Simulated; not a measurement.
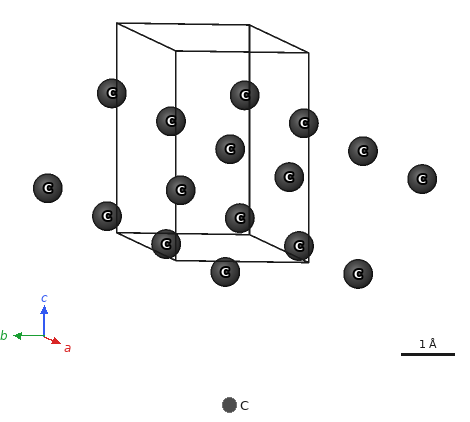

*The starting structure (ball-and-stick view of the cell of the calculation, repeated 4 × 2 × 1, seen at an oblique angle). An atom can appear more than once, as a periodic image.*

## C: geometry relaxation (part 1 of 2)

System: C (P6₃/mmc, 2 atoms in the cell).
Method: DFT, PBE, PAW with the program's earlier generated frozen-core files (soft_1), scalar-relativistic, PAW set soft_1, no spin polarisation.

The structure was built on a prototype by a generator; it need not be a known phase. It belongs to a series of runs on one base structure; here: cell and atoms relaxed from a first guess.

### Input
```yaml
crystal:
  lattice:
    - [2.5123336524, 0.0, 0.0]
    - [-1.2561668262, 2.1757447658, 0.0]
    - [0.0, 0.0, 4.0699805169]
  atoms:
    - { symbol: C, position: [0.3333333333, 0.6666666667, 0.25] }
    - { symbol: C, position: [0.6666666667, 0.3333333333, 0.75] }
kpoints:
  mp_grid: { grid: [17, 17, 9] }
scf:
  occupations: { method: fermi_dirac, width: 0.03 }
hamiltonian:
  xc: pbe
  pseudopotentials: { kind: paw, paw: { folder: soft_1 } }
output:
  forces: true
  stress: true
relax:
  f_tol: 0.005
  max_steps: 80
  cell: {}
```

Command:
```bash
dft run input.yaml --threads 1 --pin off --max-ram 2048MiB --backend cpu --events-out ev --progress --plain --runs-dir out
```

### Output
```
Engine: dft, aarch64-unknown-linux-gnu
Pseudopotentials: kind: paw
Pseudopotential: C, paw, valence charge 4, recommended cutoff 420 eV (normal), [file]
Functional definition: PBE
  parameter kappa = 0.804
  parameter beta = 0.06672455060314922
  exchange = pbe_x(kappa = kappa, mu = beta*pi^2/3)
  correlation = pbe_c(beta = beta)
Crystal: 2 atoms, lattice volume = 22.247 Å³
Basis set: ecut = 420 eV, 415 PW (Γ), exchange–correlation on 36×36×60 points (8 copies of the dense FFT grid, shifted against one another)
Bands: 8, of which v1, the nominal top of the filled ones, is band 4 counted from 1 (3 counted from 0)
Symmetry: 24 space group operations
Space group: P63/mmc (ITA 194), of the structure as read, at distance tolerance 2.8e-5 Å
k-points: 165 of 2601
Non-local potential: C, projectors of the file, l = 0: 2, l = 1: 2, l = 2: 1
PAW form: soft (Blöchl's): semilocal exchange-correlation on the pseudo side does not see the compensation charge
PAW one-centre angular grid: C, 110 points (default); XC on 64 Gauss nodes
Initial density: superposition of atomic densities (chi_scale 0.1, normalization cell)
Initial wavefunctions: pseudopotential atomic-orbital guess
Functional: x = pbe(κ = 0.804, μ = 0.2195149727645171), c = pbe(β = 0.06672455060314922)
SCF iter   1: F=—  HF=-491.804417 eV  |F-HF|=—  |Δ(HF+E_count)|=         —  Δρ=2.26e-2  dr2=8.82e-2  ethr=3.10e-3  ⟨swp⟩=4.5  Hψ=7598  notcnv=0
preconditioner: auto → none  [metal: Δε(μ)=0.005 eV  Ē_g=8.336 eV  σ=0.030 eV  W_gap=0.04  n_scr=2 (ndim 8)  ℏωp=22.3 eV  f_vac=0.000  D(μ)=1.18/eV (n_scr^D=10)  sad-step TF]
SCF iter   2: F=—  HF=-491.776615 eV  |F-HF|=—  |Δ(HF+E_count)|=   2.78e-2  Δρ=1.21e-2  dr2=2.62e-2  ethr=1.10e-3  ⟨swp⟩=2.0  Hψ=3234  notcnv=0  defer=43
SCF iter   3: F=—  HF=-491.766413 eV  |F-HF|=—  |Δ(HF+E_count)|=   1.02e-2  Δρ=7.23e-4  dr2=3.59e-5  ethr=3.27e-4  ⟨swp⟩=2.9  Hψ=2521  notcnv=0  defer=43
SCF iter   4: F=—  HF=-491.766481 eV  |F-HF|=—  |Δ(HF+E_count)|=   6.74e-5  Δρ=5.55e-5  dr2=5.56e-7  ethr=4.49e-7  ⟨swp⟩=2.1  Hψ=1895  notcnv=0  defer=43
iter 5 did not close the SCF: its close was put off for the readings that it lacked (scf_convergence_deferred on its scf_iter line)
SCF iter   5: F=-491.766481 eV  HF=-491.766481 eV  |F-HF|=6.54e-11  |Δ(HF+E_count)|=   1.60e-7  Δρ=1.71e-6  dr2=4.61e-10  ethr=6.95e-9  ⟨swp⟩=2.9  Hψ=1941  notcnv=0  defer=43
SCF iter   6: F=-491.766481 eV  HF=-491.766481 eV  |F-HF|=1.14e-12  |Δ(HF+E_count)|=  6.22e-11  Δρ=1.51e-7  dr2=3.18e-12  ethr=5.76e-12  ⟨swp⟩=1.0  Hψ=3891  notcnv=0
SCF 1 converged in 6 iterations: F = -491.766481 eV  dr2 = 3.18e-12
  greatest PAW one-centre occupation: 0.772 electrons in one spin orbital (limit 2), on the C atom at site 1 (counted from 0), in its partial waves of l = 0
relax step   1: F+E_penalty+E_count = -491.76648062 eV  Δ(F+E_penalty+E_count) = +0.000e0 eV  max|allowed force component| = 3.053e-16 eV/Å  Δτ_max = 0.0000 Å  P = -29.919 GPa  Ω = 22.247 Å³  (6 SCF iters, dr2 threshold 1.00e-7 eV, accepted)
Crystal: 2 atoms, lattice volume = 19.205 Å³
Basis set: ecut = 420 eV, 373 PW (Γ), exchange–correlation on 36×36×60 points (8 copies of the dense FFT grid, shifted against one another)
Initial density: handed on by an earlier stage of this run
Initial wavefunctions: those handed on with the density
iter 1 solved again at ethr=7.91e-6 eV; its pass at ethr=3.10e-3 eV (dr2=6.33e-4 eV) is discarded
SCF iter   1: F=—  HF=-492.317139 eV  |F-HF|=—  |Δ(HF+E_count)|=         —  Δρ=2.20e-3  dr2=6.46e-4  ethr=7.91e-6  ⟨swp⟩=1.0  Hψ=10230  notcnv=0
preconditioner: auto → none  [metal: Δε(μ)=0.013 eV  Ē_g=9.073 eV  σ=0.030 eV  W_gap=0.11  n_scr=2 (ndim 8)  ℏωp=24.0 eV  f_vac=0.000  D(μ)=0.85/eV (n_scr^D=2)]
SCF iter   2: F=—  HF=-492.317279 eV  |F-HF|=—  |Δ(HF+E_count)|=   1.40e-4  Δρ=9.58e-4  dr2=1.11e-4  ethr=7.91e-6  ⟨swp⟩=2.0  Hψ=1975  notcnv=0
SCF iter   3: F=—  HF=-492.317387 eV  |F-HF|=—  |Δ(HF+E_count)|=   1.07e-4  Δρ=1.21e-4  dr2=1.24e-6  ethr=1.39e-6  ⟨swp⟩=2.6  Hψ=1951  notcnv=0
iter 4 did not close the SCF: its close was put off for the readings that it lacked (scf_convergence_deferred on its scf_iter line)
SCF iter   4: F=-492.317389 eV  HF=-492.317389 eV  |F-HF|=2.58e-9  |Δ(HF+E_count)|=   2.37e-6  Δρ=3.50e-6  dr2=8.31e-10  ethr=1.55e-8  ⟨swp⟩=2.1  Hψ=1969  notcnv=0
iter 5 did not close the SCF: its close was put off for the readings that it lacked (scf_convergence_deferred on its scf_iter line)
SCF iter   5: F=-492.317389 eV  HF=-492.317389 eV  |F-HF|=3.01e-11  |Δ(HF+E_count)|=   3.20e-9  Δρ=4.33e-7  dr2=1.27e-11  ethr=1.04e-11  ⟨swp⟩=2.1  Hψ=1983  notcnv=0
SCF iter   6: F=-492.317389 eV  HF=-492.317389 eV  |F-HF|=1.14e-13  |Δ(HF+E_count)|=  3.31e-11  Δρ=1.38e-8  dr2=1.67e-14  ethr=1.00e-12  ⟨swp⟩=1.0  Hψ=3817  notcnv=0
SCF 2 converged in 6 iterations: F = -492.317389 eV  dr2 = 1.67e-14
  greatest PAW one-centre occupation: 0.766 electrons in one spin orbital (limit 2), on the C atom at site 1 (counted from 0), in its partial waves of l = 0
relax step   2: F+E_penalty+E_count = -492.31738889 eV  Δ(F+E_penalty+E_count) = -5.509e-1 eV  max|allowed force component| = 2.961e-16 eV/Å  Δτ_max = 0.0000 Å  P = -26.844 GPa  Ω = 19.205 Å³  energy of the carried Pulay correction = +3.224e-3 eV  (6 SCF iters, dr2 threshold 2.00e-7 eV, accepted)
Crystal: 2 atoms, lattice volume = 16.484 Å³
Basis set: ecut = 420 eV, 313 PW (Γ), exchange–correlation on 36×36×60 points (8 copies of the dense FFT grid, shifted against one another)
iter 1 solved again at ethr=1.41e-5 eV; its pass at ethr=3.10e-3 eV (dr2=1.13e-3 eV) is discarded
SCF iter   1: F=—  HF=-492.722848 eV  |F-HF|=—  |Δ(HF+E_count)|=         —  Δρ=3.29e-3  dr2=1.15e-3  ethr=1.41e-5  ⟨swp⟩=1.0  Hψ=10268  notcnv=0
preconditioner: auto → none  [metal: Δε(μ)=0.035 eV  Ē_g=10.106 eV  σ=0.030 eV  W_gap=0.28  n_scr=2 (ndim 8)  ℏωp=25.9 eV  f_vac=0.000  D(μ)=0.55/eV (n_scr^D=2)]
SCF iter   2: F=—  HF=-492.723040 eV  |F-HF|=—  |Δ(HF+E_count)|=   1.92e-4  Δρ=1.47e-3  dr2=2.09e-4  ethr=1.41e-5  ⟨swp⟩=1.9  Hψ=1793  notcnv=0
SCF iter   3: F=—  HF=-492.723190 eV  |F-HF|=—  |Δ(HF+E_count)|=   1.50e-4  Δρ=1.54e-4  dr2=1.57e-6  ethr=2.62e-6  ⟨swp⟩=2.8  Hψ=1968  notcnv=0
SCF iter   4: F=—  HF=-492.723195 eV  |F-HF|=—  |Δ(HF+E_count)|=   4.90e-6  Δρ=5.04e-6  dr2=1.61e-9  ethr=1.96e-8  ⟨swp⟩=2.1  Hψ=1936  notcnv=0
iter 5 did not close the SCF: its close was put off for the readings that it lacked (scf_convergence_deferred on its scf_iter line)
SCF iter   5: F=-492.723195 eV  HF=-492.723195 eV  |F-HF|=4.55e-11  |Δ(HF+E_count)|=   4.06e-9  Δρ=6.03e-7  dr2=1.90e-11  ethr=2.01e-11  ⟨swp⟩=2.1  Hψ=1992  notcnv=0
SCF iter   6: F=-492.723195 eV  HF=-492.723195 eV  |F-HF|=5.68e-14  |Δ(HF+E_count)|=  4.89e-11  Δρ=9.56e-9  dr2=4.81e-15  ethr=1.00e-12  ⟨swp⟩=1.0  Hψ=3870  notcnv=0
SCF 3 converged in 6 iterations: F = -492.723195 eV  dr2 = 4.81e-15
  greatest PAW one-centre occupation: 0.757 electrons in one spin orbital (limit 2), on the C atom at site 1 (counted from 0), in its partial waves of l = 0
relax step   3: F+E_penalty+E_count = -492.72319474 eV  Δ(F+E_penalty+E_count) = -4.058e-1 eV  max|allowed force component| = 6.476e-16 eV/Å  Δτ_max = 0.0000 Å  P = -19.116 GPa  Ω = 16.484 Å³  energy of the carried Pulay correction = +6.540e-3 eV  (6 SCF iters, dr2 threshold 2.00e-7 eV, accepted)
Crystal: 2 atoms, lattice volume = 14.083 Å³
Basis set: ecut = 420 eV, 287 PW (Γ), exchange–correlation on 36×36×60 points (8 copies of the dense FFT grid, shifted against one another)
iter 1 solved again at ethr=2.91e-5 eV; its pass at ethr=3.10e-3 eV (dr2=2.33e-3 eV) is discarded
SCF iter   1: F=—  HF=-492.897475 eV  |F-HF|=—  |Δ(HF+E_count)|=         —  Δρ=5.25e-3  dr2=2.36e-3  ethr=2.91e-5  ⟨swp⟩=1.0  Hψ=10353  notcnv=0
preconditioner: auto → none  [metal: Δε(μ)=0.019 eV  Ē_g=11.356 eV  σ=0.030 eV  W_gap=0.16  n_scr=2 (ndim 8)  ℏωp=28.0 eV  f_vac=0.000  D(μ)=0.71/eV (n_scr^D=2)]
SCF iter   2: F=—  HF=-492.897569 eV  |F-HF|=—  |Δ(HF+E_count)|=   9.35e-5  Δρ=2.34e-3  dr2=4.41e-4  ethr=2.91e-5  ⟨swp⟩=2.2  Hψ=2093  notcnv=0
SCF iter   3: F=—  HF=-492.897744 eV  |F-HF|=—  |Δ(HF+E_count)|=   1.75e-4  Δρ=2.04e-4  dr2=2.14e-6  ethr=5.52e-6  ⟨swp⟩=2.4  Hψ=1993  notcnv=0
SCF iter   4: F=—  HF=-492.897744 eV  |F-HF|=—  |Δ(HF+E_count)|=   8.51e-7  Δρ=5.67e-6  dr2=1.59e-9  ethr=2.68e-8  ⟨swp⟩=2.4  Hψ=1930  notcnv=0
iter 5 did not close the SCF: its close was put off for the readings that it lacked (scf_convergence_deferred on its scf_iter line)
SCF iter   5: F=-492.897744 eV  HF=-492.897744 eV  |F-HF|=5.58e-11  |Δ(HF+E_count)|=   3.71e-9  Δρ=7.23e-7  dr2=2.03e-11  ethr=1.98e-11  ⟨swp⟩=2.1  Hψ=1963  notcnv=0
SCF iter   6: F=-492.897744 eV  HF=-492.897744 eV  |F-HF|=2.27e-13  |Δ(HF+E_count)|=  5.91e-11  Δρ=1.22e-8  dr2=6.73e-15  ethr=1.00e-12  ⟨swp⟩=1.0  Hψ=3895  notcnv=0
SCF 4 converged in 6 iterations: F = -492.897744 eV  dr2 = 6.73e-15
  greatest PAW one-centre occupation: 0.746 electrons in one spin orbital (limit 2), on the C atom at site 1 (counted from 0), in its partial waves of l = 0
relax step   4: F+E_penalty+E_count = -492.89774449 eV  Δ(F+E_penalty+E_count) = -1.745e-1 eV  max|allowed force component| = 2.591e-16 eV/Å  Δτ_max = 0.0000 Å  P = -1.337 GPa  Ω = 14.083 Å³  energy of the carried Pulay correction = +9.878e-3 eV  (6 SCF iters, dr2 threshold 2.00e-7 eV, accepted)
Crystal: 2 atoms, lattice volume = 13.925 Å³
iter 1 solved again at ethr=5.36e-7 eV; its pass at ethr=3.10e-3 eV (dr2=4.29e-5 eV) is discarded
SCF iter   1: F=—  HF=-492.899034 eV  |F-HF|=—  |Δ(HF+E_count)|=         —  Δρ=7.51e-4  dr2=4.90e-5  ethr=5.36e-7  ⟨swp⟩=2.1  Hψ=10285  notcnv=0
preconditioner: auto → none  [metal: Δε(μ)=0.036 eV  Ē_g=11.473 eV  σ=0.030 eV  W_gap=0.29  n_scr=2 (ndim 8)  ℏωp=28.1 eV  f_vac=0.000  D(μ)=0.55/eV (n_scr^D=2)]
SCF iter   2: F=—  HF=-492.899030 eV  |F-HF|=—  |Δ(HF+E_count)|=   3.78e-6  Δρ=3.33e-4  dr2=9.18e-6  ethr=5.36e-7  ⟨swp⟩=1.0  Hψ=1320  notcnv=0
iter 3 did not close the SCF: its close was put off for the readings that it lacked (scf_convergence_deferred on its scf_iter line)
SCF iter   3: F=-492.899031 eV  HF=-492.899031 eV  |F-HF|=3.43e-8  |Δ(HF+E_count)|=   1.06e-6  Δρ=2.52e-5  dr2=3.50e-8  ethr=1.15e-7  ⟨swp⟩=1.8  Hψ=1858  notcnv=0
iter 4 did not close the SCF: its close was put off for the readings that it lacked (scf_convergence_deferred on its scf_iter line)
SCF iter   4: F=-492.899031 eV  HF=-492.899031 eV  |F-HF|=1.21e-10  |Δ(HF+E_count)|=   3.20e-8  Δρ=3.09e-6  dr2=6.07e-10  ethr=4.37e-10  ⟨swp⟩=2.1  Hψ=1982  notcnv=0
iter 5 did not close the SCF: its close was put off for the readings that it lacked (scf_convergence_deferred on its scf_iter line)
SCF iter   5: F=-492.899031 eV  HF=-492.899031 eV  |F-HF|=1.59e-12  |Δ(HF+E_count)|=  6.67e-11  Δρ=3.63e-7  dr2=8.81e-12  ethr=7.59e-12  ⟨swp⟩=2.0  Hψ=1968  notcnv=0
SCF iter   6: F=-492.899031 eV  HF=-492.899031 eV  |F-HF|=0.00e0  |Δ(HF+E_count)|=  6.25e-13  Δρ=7.97e-9  dr2=3.48e-15  ethr=1.00e-12  ⟨swp⟩=1.0  Hψ=3300  notcnv=0
SCF 5 converged in 6 iterations: F = -492.899031 eV  dr2 = 3.48e-15
  greatest PAW one-centre occupation: 0.744 electrons in one spin orbital (limit 2), on the C atom at site 1 (counted from 0), in its partial waves of l = 0
relax step   5: F+E_penalty+E_count = -492.89903110 eV  Δ(F+E_penalty+E_count) = -1.287e-3 eV  max|allowed force component| = 4.071e-16 eV/Å  Δτ_max = 0.0000 Å  P = +0.137 GPa  Ω = 13.925 Å³  energy of the carried Pulay correction = +1.012e-2 eV  (6 SCF iters, dr2 threshold 2.00e-7 eV, accepted)
Crystal: 2 atoms, lattice volume = 13.940 Å³
iter 1 solved again at ethr=6.42e-9 eV; its pass at ethr=3.10e-3 eV (dr2=5.14e-7 eV) is discarded
SCF iter   1: F=—  HF=-492.899017 eV  |F-HF|=—  |Δ(HF+E_count)|=         —  Δρ=8.46e-5  dr2=6.10e-7  ethr=6.42e-9  ⟨swp⟩=2.0  Hψ=9799  notcnv=0
preconditioner: auto → none  [metal: Δε(μ)=0.033 eV  Ē_g=11.464 eV  σ=0.030 eV  W_gap=0.26  n_scr=2 (ndim 8)  ℏωp=28.1 eV  f_vac=0.000  D(μ)=0.56/eV (n_scr^D=2)]
SCF iter   2: F=—  HF=-492.899016 eV  |F-HF|=—  |Δ(HF+E_count)|=   1.09e-6  Δρ=3.64e-5  dr2=1.09e-7  ethr=6.42e-9  ⟨swp⟩=1.0  Hψ=1320  notcnv=0
iter 3 did not close the SCF: its close was put off for the readings that it lacked (scf_convergence_deferred on its scf_iter line)
SCF iter   3: F=-492.899016 eV  HF=-492.899016 eV  |F-HF|=3.66e-10  |Δ(HF+E_count)|=   3.36e-9  Δρ=2.54e-6  dr2=3.79e-10  ethr=1.37e-9  ⟨swp⟩=1.6  Hψ=1644  notcnv=0
iter 4 did not close the SCF: its close was put off for the readings that it lacked (scf_convergence_deferred on its scf_iter line)
SCF iter   4: F=-492.899016 eV  HF=-492.899016 eV  |F-HF|=1.31e-12  |Δ(HF+E_count)|=  2.13e-10  Δρ=2.66e-7  dr2=4.45e-12  ethr=4.74e-12  ⟨swp⟩=2.5  Hψ=1969  notcnv=0
iter 5 did not close the SCF: its close was put off for the readings that it lacked (scf_convergence_deferred on its scf_iter line)
SCF iter   5: F=-492.899016 eV  HF=-492.899016 eV  |F-HF|=2.84e-13  |Δ(HF+E_count)|=  6.25e-13  Δρ=3.69e-8  dr2=8.90e-14  ethr=1.00e-12  ⟨swp⟩=1.0  Hψ=1320  notcnv=0
iter 6 did not close the SCF: its close was put off for the readings that it lacked (scf_convergence_deferred on its scf_iter line)
SCF iter   6: F=-492.899016 eV  HF=-492.899016 eV  |F-HF|=2.84e-13  |Δ(HF+E_count)|=  5.68e-14  Δρ=1.55e-9  dr2=1.66e-16  ethr=1.00e-12  ⟨swp⟩=1.0  Hψ=1320  notcnv=0
SCF iter   7: F=-492.899016 eV  HF=-492.899016 eV  |F-HF|=5.68e-14  |Δ(HF+E_count)|=  1.71e-13  Δρ=4.13e-10  dr2=1.09e-17  ethr=1.00e-12  ⟨swp⟩=1.0  Hψ=3300  notcnv=0
SCF 6 converged in 7 iterations: F = -492.899016 eV  dr2 = 1.09e-17
relax step   6: F+E_penalty+E_count = -492.89901575 eV  Δ(F+E_penalty+E_count) = +1.535e-5 eV  max|allowed force component| = 4.441e-16 eV/Å  Δτ_max = 0.0000 Å  P = -0.018 GPa  Ω = 13.940 Å³  energy of the carried Pulay correction = +1.009e-2 eV  (7 SCF iters, accepted)
Crystal: 2 atoms, lattice volume = 13.938 Å³
iter 1 solved again at ethr=1.12e-9 eV; its pass at ethr=3.10e-3 eV (dr2=8.93e-8 eV) is discarded
SCF iter   1: F=—  HF=-492.899021 eV  |F-HF|=—  |Δ(HF+E_count)|=         —  Δρ=3.76e-5  dr2=1.19e-7  ethr=1.12e-9  ⟨swp⟩=2.0  Hψ=9816  notcnv=0
preconditioner: auto → none  [metal: Δε(μ)=0.035 eV  Ē_g=11.465 eV  σ=0.030 eV  W_gap=0.28  n_scr=2 (ndim 8)  ℏωp=28.1 eV  f_vac=0.000  D(μ)=0.56/eV (n_scr^D=2)]
SCF iter   2: F=—  HF=-492.899020 eV  |F-HF|=—  |Δ(HF+E_count)|=   1.02e-6  Δρ=1.58e-5  dr2=2.08e-8  ethr=1.12e-9  ⟨swp⟩=1.0  Hψ=1320  notcnv=0
iter 3 did not close the SCF: its close was put off for the readings that it lacked (scf_convergence_deferred on its scf_iter line)
SCF iter   3: F=-492.899020 eV  HF=-492.899020 eV  |F-HF|=3.12e-11  |Δ(HF+E_count)|=   4.93e-9  Δρ=8.33e-7  dr2=3.67e-11  ethr=2.60e-10  ⟨swp⟩=1.0  Hψ=1320  notcnv=0
iter 4 did not close the SCF: its close was put off for the readings that it lacked (scf_convergence_deferred on its scf_iter line)
SCF iter   4: F=-492.899020 eV  HF=-492.899020 eV  |F-HF|=1.14e-13  |Δ(HF+E_count)|=  2.17e-11  Δρ=3.16e-8  dr2=8.31e-14  ethr=1.00e-12  ⟨swp⟩=2.6  Hψ=1948  notcnv=0
iter 5 did not close the SCF: its close was put off for the readings that it lacked (scf_convergence_deferred on its scf_iter line)
SCF iter   5: F=-492.899020 eV  HF=-492.899020 eV  |F-HF|=5.68e-14  |Δ(HF+E_count)|=  5.68e-14  Δρ=6.11e-9  dr2=1.46e-15  ethr=1.00e-12  ⟨swp⟩=1.0  Hψ=1320  notcnv=0
iter 6 did not close the SCF: its close was put off for the readings that it lacked (scf_convergence_deferred on its scf_iter line)
SCF iter   6: F=-492.899020 eV  HF=-492.899020 eV  |F-HF|=5.68e-14  |Δ(HF+E_count)|=  5.68e-14  Δρ=3.04e-10  dr2=4.35e-18  ethr=1.00e-12  ⟨swp⟩=1.0  Hψ=1320  notcnv=0
SCF iter   7: F=-492.899020 eV  HF=-492.899020 eV  |F-HF|=1.14e-13  |Δ(HF+E_count)|=    0.00e0  Δρ=6.58e-11  dr2=2.17e-19  ethr=1.00e-12  ⟨swp⟩=1.0  Hψ=3300  notcnv=0
SCF 7 converged in 7 iterations: F = -492.899020 eV  dr2 = 2.17e-19
relax step   7: F+E_penalty+E_count = -492.89901993 eV  Δ(F+E_penalty+E_count) = -4.184e-6 eV  max|allowed force component| = 7.401e-16 eV/Å  Δτ_max = 0.0000 Å  P = +0.000 GPa  Ω = 13.938 Å³  energy of the carried Pulay correction = +1.010e-2 eV  (7 SCF iters, accepted)
Basis set: ecut = 420 eV, 287 PW (Γ), exchange–correlation on 30×30×48 points (8 copies of the dense FFT grid, shifted against one another)
Initial wavefunctions: pseudopotential atomic-orbital guess (no wavefunctions were taken with the density)
iter 1 solved again at ethr=2.78e-8 eV; its pass at ethr=3.10e-3 eV (dr2=2.23e-6 eV) is discarded
```

Time and hardware: the run behind this (2 atoms in its input) took 12 s (wall time) on one thread of Arm Neoverse V2, with a peak memory of 0.29 GiB. The host was shared, and the program was a development build.
